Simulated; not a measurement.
# RbZr2: a trial structure relaxed, part 2 of 3

Where does RbZr2 go from the start given, rutile type (P4_2/mnm, No. 136)?

DFT PBE, scalar-relativistic, plane waves, PAW. The steps go on from the part before.

## (3) Full relaxation

Contents of input.yaml:

```yaml
crystal:
  lattice:
    - [6.2377847854, 0.0, 0.0]
    - [0.0, 6.2377847854, 0.0]
    - [0.0, 0.0, 4.0177634262]
  atoms:
    - { symbol: Rb, position: [0.0, 0.0, 0.0] }
    - { symbol: Rb, position: [0.5, 0.5, 0.5] }
    - { symbol: Zr, position: [0.306, 0.306, 0.0] }
    - { symbol: Zr, position: [0.194, 0.806, 0.5] }
    - { symbol: Zr, position: [0.694, 0.694, 0.0] }
    - { symbol: Zr, position: [0.806, 0.194, 0.5] }
basis:
  ecutwfc: 420
kpoints:
  mp_grid: { grid: [6, 6, 10] }
hamiltonian:
  xc: pbe
scf:
  occupations: { method: gaussian, width: 0.1 }
output:
  forces: true
  stress: true
  eigenvalues: true
relax:
  adjacent_minimum: "off"
  f_tol: 0.01
  max_steps: 80
  cell: { stress_tol: 0.05 }
```

Run with:

```sh
> dft run input.yaml --threads 1 --pin off --max-ram 2560MiB --backend cpu --events-out ev --progress --plain --runs-dir out
```

Output:

```text
Warning: RAYON_NUM_THREADS=1 ignored (pool sized by the plan → 1); use --threads N
Engine: dft, aarch64-unknown-linux-gnu
Pseudopotentials: kind: paw
Pseudopotential: Rb, paw, valence charge 9, recommended cutoff 420 eV (normal), Rb.paw
Pseudopotential: Zr, paw, valence charge 12, recommended cutoff 420 eV (normal), Zr.paw
Functional definition: PBE
  parameter kappa = 0.804
  parameter beta = 0.06672455060314922
  exchange = pbe_x(kappa = kappa, mu = beta*pi^2/3)
  correlation = pbe_c(beta = beta)
Crystal: 6 atoms, lattice volume = 156.331 Å³
Basis set: ecut = 420 eV, 3057 PW (Γ), exchange–correlation on 90×90×54 points (8 copies of the dense FFT grid, shifted against one another)
Bands: 40, of which v1, the nominal top of the filled ones, is band 33 counted from 1 (32 counted from 0)
Symmetry: 16 space group operations
Space group: P42/mnm (ITA 136), of the structure as read, at distance tolerance 5.4e-5 Å
k-points: 60 of 360
Non-local potential: Rb, projectors of the file, l = 0: 3, l = 1: 2, l = 2: 2
Non-local potential: Zr, projectors of the file, l = 0: 3, l = 1: 2, l = 2: 2, l = 3: 2
PAW form: soft (Blöchl's): semilocal exchange-correlation on the pseudo side does not see the compensation charge
PAW one-centre angular grid: Rb, 110 points (default); XC on 64 Gauss nodes
PAW one-centre angular grid: Zr, 590 points (default); XC on 64 Gauss nodes
Initial density: superposition of atomic densities (neutral atoms: chi_scale 0, normalization atom), corrected by the library's trained network
Initial wavefunctions: pseudopotential atomic-orbital guess
Functional: x = pbe(κ = 0.804, μ = 0.2195149727645171), c = pbe(β = 0.06672455060314922)
SCF iter   1: F=—  HF=-23254.829864 eV  |F-HF|=—  |Δ(HF+E_count)|=         —  Δρ=1.45e-2  dr2=5.80e-1  ethr=1.77e-3  ⟨swp⟩=6.0  Hψ=10586  notcnv=0
preconditioner: auto → Kerker (q_TF=auto, 2.363 Å⁻¹)  [metal: Δε(μ)=0.029 eV  Ē_g=7.094 eV  σ=0.100 eV  W_gap=0.16  n_scr=38 (ndim 8)  ℏωp=16.3 eV  f_vac=0.000  D(μ)=5.99/eV (n_scr^D=46)]
SCF iter   2: F=—  HF=-23254.720272 eV  |F-HF|=—  |Δ(HF+E_count)|=   1.10e-1  Δρ=9.24e-3  dr2=2.47e-1  ethr=8.79e-4  ⟨swp⟩=1.1  Hψ=2893  notcnv=0
SCF iter   3: F=—  HF=-23254.641374 eV  |F-HF|=—  |Δ(HF+E_count)|=   7.89e-2  Δρ=1.58e-3  dr2=4.36e-3  ethr=3.75e-4  ⟨swp⟩=2.5  Hψ=3280  notcnv=0  defer=2
SCF iter   4: F=—  HF=-23254.640753 eV  |F-HF|=—  |Δ(HF+E_count)|=   6.21e-4  Δρ=3.38e-4  dr2=1.28e-4  ethr=6.60e-6  ⟨swp⟩=2.0  Hψ=3214  notcnv=0  defer=2
SCF iter   5: F=—  HF=-23254.640775 eV  |F-HF|=—  |Δ(HF+E_count)|=   2.17e-5  Δρ=8.04e-5  dr2=8.29e-6  ethr=1.94e-7  ⟨swp⟩=2.0  Hψ=4323  notcnv=0  defer=2
SCF iter   6: F=—  HF=-23254.640779 eV  |F-HF|=—  |Δ(HF+E_count)|=   4.24e-6  Δρ=1.68e-5  dr2=3.08e-7  ethr=1.26e-8  ⟨swp⟩=2.6  Hψ=3977  notcnv=0  defer=60
SCF iter   7: F=-23254.640779 eV  HF=-23254.640779 eV  |F-HF|=5.96e-9  |Δ(HF+E_count)|=   2.23e-7  Δρ=3.36e-6  dr2=1.53e-8  ethr=1.52e-10  ⟨swp⟩=9.6  Hψ=10350  notcnv=0
SCF 1 converged in 7 iterations: F = -23254.640779 eV  dr2 = 1.53e-8
relax step   1: F+E_penalty+E_count = -23254.64077921 eV  Δ(F+E_penalty+E_count) = +0.000e0 eV  max|allowed force component| = 2.158e-1 eV/Å  Δτ_max = 0.0000 Å  P = +2.759 GPa  Ω = 156.331 Å³  (7 SCF iters, dr2 threshold 1.00e-7 eV, accepted)
Crystal: 6 atoms, lattice volume = 161.428 Å³
Basis set: ecut = 420 eV, 3179 PW (Γ), exchange–correlation on 90×90×54 points (8 copies of the dense FFT grid, shifted against one another)
Initial density: handed on by an earlier stage of this run
Initial wavefunctions: those handed on with the density
iter 1 solved again at ethr=5.42e-5 eV; its pass at ethr=3.10e-3 eV (dr2=3.58e-2 eV) is discarded
SCF iter   1: F=—  HF=-23255.042915 eV  |F-HF|=—  |Δ(HF+E_count)|=         —  Δρ=4.43e-3  dr2=3.78e-2  ethr=5.42e-5  ⟨swp⟩=2.0  Hψ=13475  notcnv=0
preconditioner: auto → Kerker (q_TF=auto, 2.350 Å⁻¹)  [metal: Δε(μ)=0.042 eV  Ē_g=6.889 eV  σ=0.100 eV  W_gap=0.23  n_scr=38 (ndim 8)  ℏωp=16.0 eV  f_vac=0.000  D(μ)=6.56/eV (n_scr^D=46)]
SCF iter   2: F=—  HF=-23255.035453 eV  |F-HF|=—  |Δ(HF+E_count)|=   7.46e-3  Δρ=2.60e-3  dr2=1.40e-2  ethr=5.42e-5  ⟨swp⟩=1.4  Hψ=3116  notcnv=0
SCF iter   3: F=—  HF=-23255.032012 eV  |F-HF|=—  |Δ(HF+E_count)|=   3.44e-3  Δρ=4.43e-4  dr2=5.38e-4  ethr=2.12e-5  ⟨swp⟩=2.5  Hψ=3790  notcnv=0
SCF iter   4: F=—  HF=-23255.031946 eV  |F-HF|=—  |Δ(HF+E_count)|=   6.62e-5  Δρ=1.03e-4  dr2=3.23e-5  ethr=8.15e-7  ⟨swp⟩=2.1  Hψ=3021  notcnv=0
SCF iter   5: F=—  HF=-23255.031942 eV  |F-HF|=—  |Δ(HF+E_count)|=   3.79e-6  Δρ=3.26e-5  dr2=2.26e-6  ethr=4.90e-8  ⟨swp⟩=2.1  Hψ=3053  notcnv=0
SCF iter   6: F=-23255.031942 eV  HF=-23255.031942 eV  |F-HF|=6.77e-9  |Δ(HF+E_count)|=   7.86e-9  Δρ=7.40e-6  dr2=9.89e-8  ethr=9.09e-10  ⟨swp⟩=7.8  Hψ=10766  notcnv=0
SCF 2 converged in 6 iterations: F = -23255.031942 eV  dr2 = 9.89e-8
relax step   2: F+E_penalty+E_count = -23255.03194178 eV  Δ(F+E_penalty+E_count) = -3.912e-1 eV  max|allowed force component| = 1.160e-1 eV/Å  Δτ_max = 0.0041 Å  P = +1.040 GPa  Ω = 161.428 Å³  energy of the carried Pulay correction = -4.003e-4 eV  (6 SCF iters, dr2 threshold 6.00e-7 eV, accepted)
Crystal: 6 atoms, lattice volume = 163.241 Å³
Basis set: ecut = 420 eV, 3211 PW (Γ), exchange–correlation on 90×90×54 points (8 copies of the dense FFT grid, shifted against one another)
iter 1 solved again at ethr=5.36e-5 eV; its pass at ethr=3.10e-3 eV (dr2=3.54e-2 eV) is discarded
SCF iter   1: F=—  HF=-23255.452644 eV  |F-HF|=—  |Δ(HF+E_count)|=         —  Δρ=5.24e-3  dr2=3.53e-2  ethr=5.36e-5  ⟨swp⟩=1.9  Hψ=13546  notcnv=0
preconditioner: auto → Kerker (q_TF=auto, 2.346 Å⁻¹)  [metal: Δε(μ)=0.021 eV  Ē_g=6.866 eV  σ=0.100 eV  W_gap=0.12  n_scr=38 (ndim 8)  ℏωp=15.9 eV  f_vac=0.000  D(μ)=7.43/eV (n_scr^D=64)]
SCF iter   2: F=—  HF=-23255.445924 eV  |F-HF|=—  |Δ(HF+E_count)|=   6.72e-3  Δρ=2.91e-3  dr2=1.18e-2  ethr=5.35e-5  ⟨swp⟩=1.3  Hψ=2960  notcnv=0
SCF iter   3: F=—  HF=-23255.443873 eV  |F-HF|=—  |Δ(HF+E_count)|=   2.05e-3  Δρ=4.55e-4  dr2=3.62e-4  ethr=1.79e-5  ⟨swp⟩=2.7  Hψ=4118  notcnv=0
SCF iter   4: F=—  HF=-23255.443898 eV  |F-HF|=—  |Δ(HF+E_count)|=   2.46e-5  Δρ=9.26e-5  dr2=2.03e-5  ethr=5.48e-7  ⟨swp⟩=2.4  Hψ=3285  notcnv=0
SCF iter   5: F=—  HF=-23255.443899 eV  |F-HF|=—  |Δ(HF+E_count)|=   1.24e-6  Δρ=2.06e-5  dr2=1.22e-6  ethr=3.07e-8  ⟨swp⟩=2.2  Hψ=3185  notcnv=0
SCF iter   6: F=-23255.443899 eV  HF=-23255.443899 eV  |F-HF|=1.13e-8  |Δ(HF+E_count)|=   8.59e-8  Δρ=4.84e-6  dr2=5.41e-8  ethr=9.09e-10  ⟨swp⟩=6.8  Hψ=9551  notcnv=0
SCF 3 converged in 6 iterations: F = -23255.443899 eV  dr2 = 5.41e-8
relax step   3: F+E_penalty+E_count = -23255.44389882 eV  Δ(F+E_penalty+E_count) = -4.120e-1 eV  max|allowed force component| = 2.606e-1 eV/Å  Δτ_max = 0.0406 Å  P = +0.909 GPa  Ω = 163.241 Å³  energy of the carried Pulay correction = -5.396e-4 eV  (6 SCF iters, dr2 threshold 6.00e-7 eV, accepted)
[... from here on, the SCF cycles and remarks between the steps are left out ...]
relax step   4: F+E_penalty+E_count = -23255.92399441 eV  Δ(F+E_penalty+E_count) = -4.801e-1 eV  max|allowed force component| = 2.250e-1 eV/Å  Δτ_max = 0.0515 Å  P = +1.440 GPa  Ω = 164.109 Å³  energy of the carried Pulay correction = -6.057e-4 eV  (6 SCF iters, dr2 threshold 6.00e-7 eV, accepted)
relax step   5: F+E_penalty+E_count = -23256.38382905 eV  Δ(F+E_penalty+E_count) = -4.598e-1 eV  max|allowed force component| = 3.985e-2 eV/Å  Δτ_max = 0.0525 Å  P = +2.167 GPa  Ω = 165.077 Å³  energy of the carried Pulay correction = -6.791e-4 eV  (6 SCF iters, dr2 threshold 6.00e-7 eV, accepted)
relax step   6: F+E_penalty+E_count = -23256.73444861 eV  Δ(F+E_penalty+E_count) = -3.506e-1 eV  max|allowed force component| = 8.974e-2 eV/Å  Δτ_max = 0.0198 Å  P = +2.010 GPa  Ω = 168.344 Å³  energy of the carried Pulay correction = -9.234e-4 eV  (6 SCF iters, dr2 threshold 6.00e-7 eV, accepted)
relax step   7: F+E_penalty+E_count = -23256.98525370 eV  Δ(F+E_penalty+E_count) = -2.508e-1 eV  max|allowed force component| = 2.453e-2 eV/Å  Δτ_max = 0.0328 Å  P = +1.428 GPa  Ω = 173.509 Å³  energy of the carried Pulay correction = -1.300e-3 eV  (6 SCF iters, dr2 threshold 6.00e-7 eV, accepted)
relax step   8: F+E_penalty+E_count = -23257.12074086 eV  Δ(F+E_penalty+E_count) = -1.355e-1 eV  max|allowed force component| = 3.422e-2 eV/Å  Δτ_max = 0.0249 Å  P = +0.625 GPa  Ω = 178.903 Å³  energy of the carried Pulay correction = -1.681e-3 eV  (6 SCF iters, dr2 threshold 6.00e-7 eV, accepted)
relax step   9: F+E_penalty+E_count = -23257.14465810 eV  Δ(F+E_penalty+E_count) = -2.392e-2 eV  max|allowed force component| = 9.408e-3 eV/Å  Δτ_max = 0.0237 Å  P = -0.131 GPa  Ω = 183.712 Å³  energy of the carried Pulay correction = -2.010e-3 eV  (6 SCF iters, dr2 threshold 6.00e-7 eV, accepted)
relax step  10: F+E_penalty+E_count = -23257.14489782 eV  Δ(F+E_penalty+E_count) = -2.397e-4 eV  max|allowed force component| = 4.828e-3 eV/Å  Δτ_max = 0.0006 Å  P = +0.060 GPa  Ω = 182.850 Å³  energy of the carried Pulay correction = -1.952e-3 eV  (6 SCF iters, dr2 threshold 4.57e-8 eV, accepted)
relax step  11: F+E_penalty+E_count = -23257.14495232 eV  Δ(F+E_penalty+E_count) = -5.450e-5 eV  max|allowed force component| = 1.113e-4 eV/Å  Δτ_max = 0.0005 Å  P = -0.001 GPa  Ω = 183.107 Å³  energy of the carried Pulay correction = -1.969e-3 eV  (6 SCF iters, dr2 threshold 1.57e-8 eV, accepted)
relax step  12: F+E_penalty+E_count = -23257.30755910 eV  Δ(F+E_penalty+E_count) = -1.626e-1 eV  max|allowed force component| = 6.123e-3 eV/Å  Δτ_max = 0.0000 Å  P = +1.008 GPa  Ω = 183.107 Å³  stress off target by 2.79e0 GPa  SCF on the basis re-selected at this cell (its energy is not comparable with the rows above)  (8 SCF iters)
relax step  13: F+E_penalty+E_count = -23257.39823211 eV  Δ(F+E_penalty+E_count) = -9.067e-2 eV  max|allowed force component| = 1.804e-2 eV/Å  Δτ_max = 0.0324 Å  P = +0.694 GPa  Ω = 188.783 Å³  energy of the carried Pulay correction = -3.706e-4 eV  (6 SCF iters, dr2 threshold 6.00e-7 eV, accepted)
relax step  14: F+E_penalty+E_count = -23257.44962654 eV  Δ(F+E_penalty+E_count) = -5.139e-2 eV  max|allowed force component| = 5.798e-3 eV/Å  Δτ_max = 0.0358 Å  P = +0.348 GPa  Ω = 195.384 Å³  energy of the carried Pulay correction = -8.590e-4 eV  (6 SCF iters, dr2 threshold 6.00e-7 eV, accepted)
relax step  15: F+E_penalty+E_count = -23257.46124840 eV  Δ(F+E_penalty+E_count) = -1.162e-2 eV  max|allowed force component| = 2.598e-2 eV/Å  Δτ_max = 0.0252 Å  P = +0.103 GPa  Ω = 200.853 Å³  energy of the carried Pulay correction = -1.312e-3 eV  (6 SCF iters, dr2 threshold 6.00e-7 eV, accepted)
relax step  16: F+E_penalty+E_count = -23257.46029252 eV  Δ(F+E_penalty+E_count) = +9.559e-4 eV  max|allowed force component| = 5.793e-2 eV/Å  Δτ_max = 0.0105 Å  P = -0.090 GPa  Ω = 201.493 Å³  energy of the carried Pulay correction = -1.369e-3 eV  (6 SCF iters, dr2 threshold 4.22e-8 eV, rejected (line search))
relax step  17: F+E_penalty+E_count = -23257.46161264 eV  Δ(F+E_penalty+E_count) = -3.642e-4 eV  max|allowed force component| = 4.892e-4 eV/Å  Δτ_max = 0.0034 Å  P = +0.009 GPa  Ω = 201.278 Å³  energy of the carried Pulay correction = -1.350e-3 eV  (8 SCF iters, accepted)
Basis set: ecut = 420 eV, 3913 PW (Γ), exchange–correlation on 80×80×90 points (8 copies of the dense FFT grid, shifted against one another)
iter 1 solved again at ethr=2.07e-7 eV; its pass at ethr=3.10e-3 eV (dr2=1.37e-4 eV) is discarded
SCF iter   1: F=—  HF=-23257.463282 eV  |F-HF|=—  |Δ(HF+E_count)|=         —  Δρ=1.13e-4  dr2=3.03e-6  ethr=2.07e-7  ⟨swp⟩=3.8  Hψ=17782  notcnv=0
preconditioner: auto → Kerker (q_TF=auto, 2.266 Å⁻¹)  [metal: Δε(μ)=0.005 eV  Ē_g=6.136 eV  σ=0.100 eV  W_gap=0.03  n_scr=32 (ndim 8)  ℏωp=14.3 eV  f_vac=0.000  D(μ)=7.82/eV (n_scr^D=80)]
SCF iter   2: F=—  HF=-23257.463166 eV  |F-HF|=—  |Δ(HF+E_count)|=   1.16e-4  Δρ=5.87e-5  dr2=7.93e-7  ethr=4.60e-9  ⟨swp⟩=2.4  Hψ=3684  notcnv=0
SCF iter   3: F=—  HF=-23257.463175 eV  |F-HF|=—  |Δ(HF+E_count)|=   8.41e-6  Δρ=2.66e-6  dr2=3.53e-9  ethr=1.20e-9  ⟨swp⟩=2.0  Hψ=3893  notcnv=0
SCF iter   4: F=—  HF=-23257.463175 eV  |F-HF|=—  |Δ(HF+E_count)|=   5.70e-9  Δρ=4.59e-7  dr2=1.88e-10  ethr=5.35e-12  ⟨swp⟩=2.1  Hψ=4461  notcnv=0
iter 5 did not close the SCF: its close was put off for the readings that it lacked (scf_convergence_deferred on its scf_iter line)
SCF iter   5: F=-23257.463175 eV  HF=-23257.463175 eV  |F-HF|=7.28e-12  |Δ(HF+E_count)|=  1.38e-10  Δρ=7.76e-8  dr2=1.45e-11  ethr=1.00e-12  ⟨swp⟩=1.0  Hψ=2400  notcnv=0
SCF iter   6: F=-23257.463175 eV  HF=-23257.463175 eV  |F-HF|=3.64e-12  |Δ(HF+E_count)|=    0.00e0  Δρ=1.98e-8  dr2=9.79e-13  ethr=1.00e-12  ⟨swp⟩=3.8  Hψ=8561  notcnv=0
SCF 18 converged in 6 iterations: F = -23257.463175 eV  dr2 = 9.79e-13
relax step  18: F+E_penalty+E_count = -23257.46317452 eV  Δ(F+E_penalty+E_count) = -1.562e-3 eV  max|allowed force component| = 9.193e-4 eV/Å  Δτ_max = 0.0000 Å  P = +0.008 GPa  Ω = 201.278 Å³  stress off target by 1.08e-2 GPa  SCF on the basis re-selected at this cell (its energy is not comparable with the rows above)  (6 SCF iters)
basis re-selected at this cell: Δ(F+E_penalty+E_count) = -1.562e-3 eV, ΔP = -0.001 GPa vs the last step (what re-selecting the basis moved, of the pressure what is left beyond the Pulay correction that the steps carried, after the strain that the cell walked since its last selection, with what the two solves' SCF thresholds leave and, on support functions, any second-order correction that the steps lacked; it is no measure of the basis error at this ecutwfc). The dense FFT grid was sized anew with the basis: this SCF ran on 40×40×45 points, the steps before it on 40×40×40, so part of this shift can come from that change (see relax.cell in the input reference). This SCF's stress stands 1.08e-2 GPa from its target on what of the cell is left free (relax.cell.stress_tol is 5.00e-2 GPa) and its largest allowed force component is 9.19e-4 eV/Å (relax.f_tol is 1.00e-2 eV/Å): within both
SCF converged after 6 iterations
Free energy (F): -23257.463175 eV
Harris-Foulkes:  -23257.463175 eV  (|F-HF|=3.64e-12)
Internal energy: -23257.424086 eV  (E = F + TS)
E sigma→0 (E₀):  -23257.443630 eV
Entropy (-TS):   -0.039089 eV (-6.515 meV/atom)
Fermi energy:    8.194768 eV
--- Per-component energies (eV) ---
  E_band       = -771.024142
  E_kinetic    = 1715.064499
  E_local      = -4677.564902  (includes V_loc(G=0)·N_el)
  E_nonlocal   = 677.699940
  E_hartree    = 1470.425857
  E_xc         = -900.670255
  E_vxc        = -1028.557406  (∫ρ·V_xc dr)
  E_paw        = -17055.050275  (= ΣΔE_a)
  E_vpaw       = -398.518108  (= ΣTr[D̂ρ^β])
  E_aug_tail   = 0.000102  (compensation charges beyond the density's cutoff)
  E_ewald      = -4487.329051
  E_smearing   = -0.039089  (= −TS)
  E_closure    = 0.000000  (closes the sum)
  Σ components = -23257.463175   (vs F -23257.463175, Δ=0.00e0)
--- Forces (eV/Å), atoms counted from 1 ---
  atom   1  Rb     0.00000000    -0.00000000     0.00000000
  atom   2  Rb     0.00000000     0.00000000     0.00000000
  atom   3  Zr     0.00091934     0.00091934     0.00000000
  atom   4  Zr    -0.00091934     0.00091934     0.00000000
  atom   5  Zr    -0.00091934    -0.00091934     0.00000000
  atom   6  Zr     0.00091934    -0.00091934     0.00000000
  max |Σ_I F_I| component: 0.00e0 eV/Å
--- Stress (GPa, compression-positive) ---
        0.010812       0.000000       0.000000
        0.000000       0.010812       0.000000
        0.000000       0.000000       0.001223
  P = ⅓ Tr σ = 0.0076 GPa (0.076 kbar)
--- Band table (eV; the first three rows and the last of 60) ---
  k-point 0: bands = ["-41.0007", "-40.9974", "-40.7437", "-40.7437", "-19.9544", "-19.8065", "-19.1779", "-19.1560", "-19.1356", "-19.0207", "-19.0207", "-19.0071", "-18.9365", "-18.9365", "-18.8368", "-18.8195", "-18.1143", "-18.1143", "-3.9203", "-3.9203", "-3.6976", "-3.6630", "-3.4370", "-3.4370", "4.8376", "7.2876", "7.5322", "7.5322", "7.6678", "7.7549", "7.8427", "7.8936", "8.1674", "8.1674", "8.2859", "8.4570", "8.6676", "9.1331", "9.7717", "9.9321"]
  k-point 1: bands = ["-41.0006", "-40.9975", "-40.7437", "-40.7437", "-19.9522", "-19.8118", "-19.1905", "-19.1866", "-19.0962", "-19.0207", "-19.0207", "-18.9989", "-18.9365", "-18.9365", "-18.8364", "-18.8199", "-18.1143", "-18.1143", "-3.9204", "-3.9204", "-3.7022", "-3.6691", "-3.4350", "-3.4350", "4.9027", "7.2289", "7.5097", "7.5097", "7.5789", "7.7624", "7.8353", "7.8944", "8.1533", "8.2188", "8.2188", "8.4149", "8.7653", "9.3272", "9.8343", "9.8946"]
  k-point 2: bands = ["-41.0003", "-40.9977", "-40.7437", "-40.7437", "-19.9457", "-19.8265", "-19.2244", "-19.2068", "-19.0489", "-19.0207", "-19.0207", "-18.9808", "-18.9366", "-18.9366", "-18.8351", "-18.8211", "-18.1143", "-18.1143", "-3.9207", "-3.9207", "-3.7140", "-3.6852", "-3.4296", "-3.4296", "5.0922", "7.0543", "7.4123", "7.4639", "7.4639", "7.7693", "7.7726", "7.8993", "8.0293", "8.3135", "8.3411", "8.3411", "8.9637", "9.2585", "9.7311", "9.7311"]
  k-point 59: bands = ["-40.9984", "-40.9984", "-40.7444", "-40.7444", "-19.9045", "-19.9045", "-19.2452", "-19.2452", "-19.0390", "-19.0390", "-18.9591", "-18.9591", "-18.9361", "-18.9361", "-18.8123", "-18.8123", "-18.1156", "-18.1156", "-3.9327", "-3.9327", "-3.7331", "-3.7331", "-3.4187", "-3.4187", "6.9961", "6.9961", "7.0266", "7.0266", "7.5586", "7.5586", "7.5834", "7.5834", "8.4143", "8.4143", "8.6278", "8.6278", "9.1814", "9.1814", "9.4969", "9.4969"]
--- Relaxed structure (16 steps of the walk, 15 accepted, 2 SCFs on fresh bases) ---
  F+E_penalty+E_count = -23257.46317452 eV   max|allowed force component| = 9.193e-4 eV/Å   (the final SCF, on the basis selected at the relaxed cell)
  cell:  # Å, volume = 201.2782 Å³
    - [5.7593381668803785, 2.34159506034029e-33, 0.0]
    - [-2.1185860069745483e-33, 5.7593381668803785, 0.0]
    - [0.0, 0.0, 6.068084455283645]
  atoms:
    - { symbol: Rb, position: [-4.345301295994618e-21, -9.414819474656103e-20, 0.0] }
    - { symbol: Rb, position: [0.5, 0.5, 0.5] }
    - { symbol: Zr, position: [0.34361644894366816, 0.34361644894366816, 0.0] }
    - { symbol: Zr, position: [0.1563835510563318, 0.8436164489436682, 0.5] }
    - { symbol: Zr, position: [0.6563835510563317, 0.6563835510563317, 0.0] }
    - { symbol: Zr, position: [0.8436164489436682, 0.1563835510563318, 0.5] }
```

Wall time 6.8 min (1 thread of Arm Neoverse V2, shared host); peak memory 0.61 GiB.

Relaxation path:

| step | E - E(step 1) (eV/cell) | largest force component (eV/Å) | pressure (GPa) | volume (Å³) |
| --- | --- | --- | --- | --- |
| 1 | 0.0000 | 0.2158 | 2.76 | 156.33 |
| 2 | -0.3912 | 0.1160 | 1.04 | 161.43 |
| 3 | -0.8031 | 0.2606 | 0.91 | 163.24 |
| 4 | -1.2832 | 0.2250 | 1.44 | 164.11 |
| 5 | -1.7430 | 0.0398 | 2.17 | 165.08 |
| 6 | -2.0937 | 0.0897 | 2.01 | 168.34 |
| 7 | -2.3445 | 0.0245 | 1.43 | 173.51 |
| 8 | -2.4800 | 0.0342 | 0.62 | 178.90 |
| 9 | -2.5039 | 0.0094 | -0.13 | 183.71 |
| 10 | -2.5041 | 0.0048 | 0.06 | 182.85 |
| 11 | -2.5042 | 0.0001 | 0.00 | 183.11 |
| 12 | -2.6668 | 0.0061 | 1.01 | 183.11 |
| 13 | -2.7575 | 0.0180 | 0.69 | 188.78 |
| 14 | -2.8088 | 0.0058 | 0.35 | 195.38 |
| 15 | -2.8205 | 0.0260 | 0.10 | 200.85 |
| 16 | -2.8195 | 0.0579 | -0.09 | 201.49 |
| 17 | -2.8208 | 0.0005 | 0.01 | 201.28 |
| 18 | -2.8224 | 0.0009 | 0.01 | 201.28 |

Step 1 is the start. Steps 12, 18 each repeat the geometry before them on a plane-wave basis chosen anew, so the energy can jump there without any move. Step 16 was tried and not accepted.

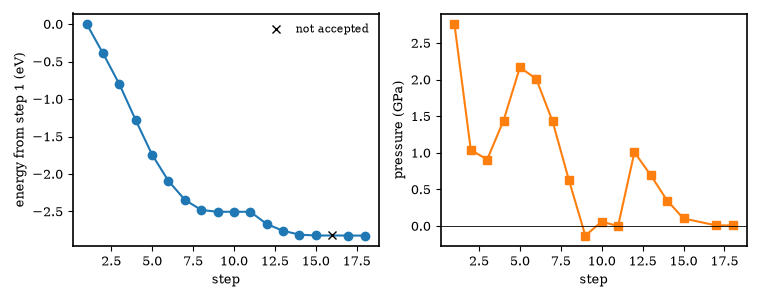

Energy and pressure along the relaxation.

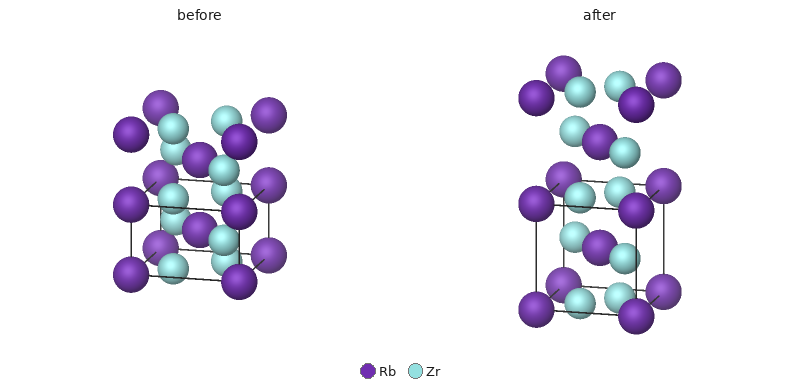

The structure before (left) and after (right) the relaxation, drawn at the same scale.

|  | before | after | change |
| --- | --- | --- | --- |
| a (Å) | 6.238 | 5.759 | -7.7 % |
| b (Å) | 6.238 | 5.759 | -7.7 % |
| c (Å) | 4.018 | 6.068 | +51.0 % |
| volume (Å³/atom) | 26.06 | 33.55 | +28.8 % |
| shortest distance (Å) | 2.639 | 2.547 | -3.5 % |
| space group (0.01 Å) | P4_2/mnm | P4_2/mnm | same |

The run keeps the 16 symmetry operations of the start, so it could not have lowered the symmetry.

(Part 2 of 3 ends here.)
